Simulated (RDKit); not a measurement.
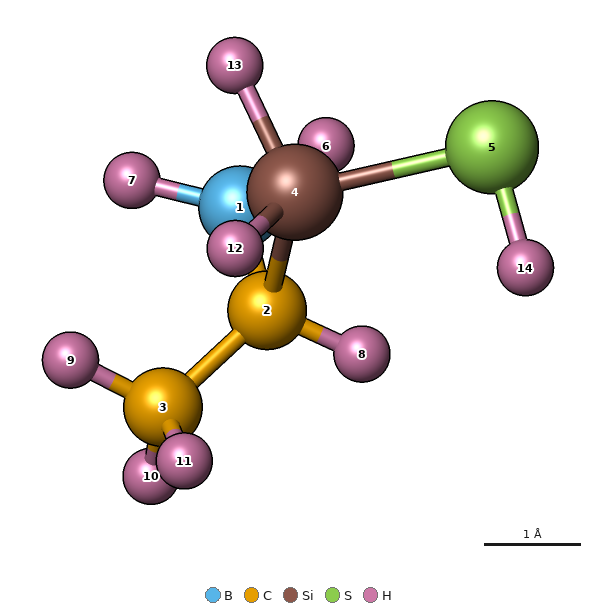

*The structure (ball-and-stick view, seen at a tilt; atoms are numbered from 1 in the order of the input).*

# Single-point calculation, with input and output: C$_{2}$H$_{9}$BSSi

System: C$_{2}$H$_{9}$BSSi, SMILES BC(C)[SiH2]S.
Method: UFF (RDKit 2026.09.1).

The geometry comes from this level: PBE0-D4/def2-TZVP.

## The input (job.py)
```python
# UFF energy with RDKit
import json
import numpy as np
from rdkit import Chem
from rdkit.Chem import AllChem
from rdkit.Chem import rdDetermineBonds

m = Chem.MolFromXYZFile("mol.xyz")
rdDetermineBonds.DetermineBonds(m, charge=0)
print("perceived SMILES:", Chem.MolToSmiles(Chem.RemoveHs(m)))
symbols = [a.GetSymbol() for a in m.GetAtoms()]
start = m.GetConformer().GetPositions().copy()

ff = AllChem.UFFGetMoleculeForceField(m)
e = ff.CalcEnergy()
g = np.array(ff.CalcGrad()).reshape(-1, 3)
print(f"UFF energy {e:.5f} kcal/mol, gradient norm {np.linalg.norm(g):.4f} kcal/mol/angstrom")
json.dump(dict(symbols=symbols, start=start.tolist(), energy=e, gradient=g.tolist()), open("results.json", "w"))
```

## File mol.xyz
```
14

B     -0.616700     1.574300    -0.013600
C     -0.363000     0.148700     0.479800
C      0.593400    -0.082500     1.646100
Si     0.387400    -0.473000    -1.169200
S     -1.031300    -1.444100    -2.432000
H     -1.532700     1.807300    -0.750100
H      0.155800     2.452900     0.250300
H     -1.276700    -0.451800     0.551000
H      1.511500     0.497400     1.524000
H      0.134900     0.237600     2.585200
H      0.877000    -1.132300     1.757600
H      1.524700    -1.364900    -0.824300
H      0.899200     0.645500    -2.007600
H     -1.276700    -2.444400    -1.568400
```

Hardware: 1 thread of Arm Neoverse V2, 24 GiB of memory available, shared host.

Run as:
```bash
python job.py
```

## What the program printed
```
perceived SMILES: B[C@H](C)[SiH2]S
UFF energy 15.61265 kcal/mol, gradient norm 124.7541 kcal/mol/angstrom
```

## Results in brief

| quantity | value |
| --- | --- |
| outcome | converged |
| total energy | 0.024880 hartree |
| largest force | 3.791 eV/Å |
| peak memory | 0.074 GiB |

Time and hardware: the RDKit run behind this (14 atoms in its input) took 0.16 s of wall time on one thread of Arm Neoverse V2. The machine was shared with other jobs.
